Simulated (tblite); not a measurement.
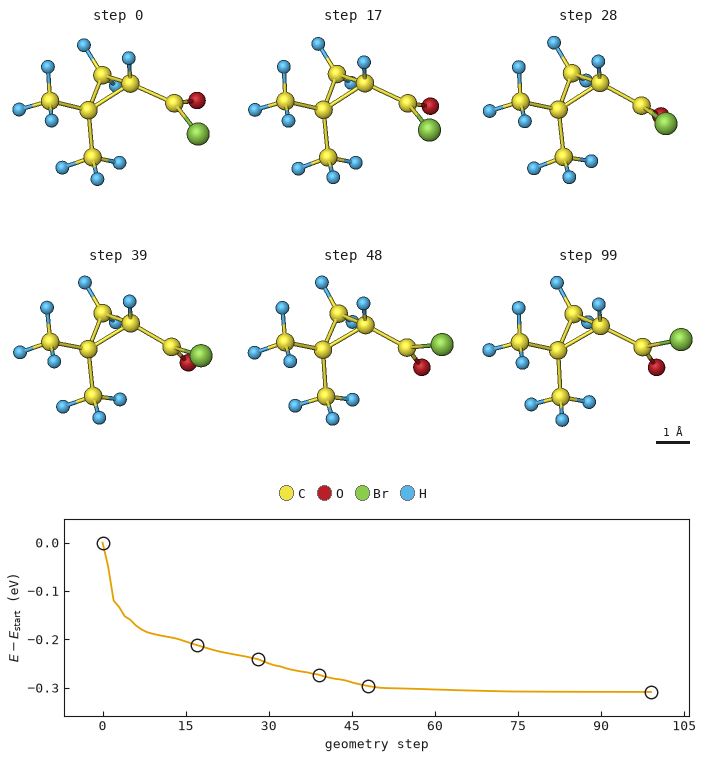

Frames of a relaxation of C6H9BrO, marked on the history of the run. A ball-and-stick model, seen face on.

The calculation used GFN2-xTB geometry optimisation, gas phase (tblite). 

Question: Describe the path.

Answer: The Br atom moves most after the best rigid fit: 1.12 Å. By element the largest moves are Br 1.12 Å, O 0.88 Å, H 0.25 Å, C 0.13 Å. Among the contacts that change: Br–C 1.915 → 1.995 Å, C–O 1.220 → 1.184 Å, C–C 1.509 → 1.483 Å, C–H 1.105 → 1.080 Å. Among the angles between lasting bonds that change: C–C–Br 119.1° → 111.0°, C–C–O 123.3° → 131.1°, C–C–C 121.5° → 118.2°. Among other motions, torsion angles change about C–C by about 50°. The energy falls by 0.309 eV in 99 geometry steps. From step 0 to 17: O and Br atoms move most (0.19 Å), energy −0.212 eV. From step 17 to 28: the O atom moves most (0.33 Å), energy −0.029 eV. From step 28 to 39: the Br atom moves most (0.29 Å), energy −0.032 eV. From step 39 to 48: the Br atom moves most (0.38 Å), energy −0.024 eV. From step 48 to 99: the Br atom moves most (0.22 Å), energy −0.012 eV.

```csv
step,"E − E(0), eV"
0,0.0000
1,-0.0488
2,-0.1198
3,-0.1332
4,-0.1522
5,-0.1592
6,-0.1710
7,-0.1791
8,-0.1849
9,-0.1882
10,-0.1908
15,-0.2043
19,-0.2184
24,-0.2315
29,-0.2451
33,-0.2591
38,-0.2709
43,-0.2828
47,-0.2943
52,-0.3008
57,-0.3023
62,-0.3041
66,-0.3055
71,-0.3069
76,-0.3077
80,-0.3080
85,-0.3082
90,-0.3083
94,-0.3084
99,-0.3085
```
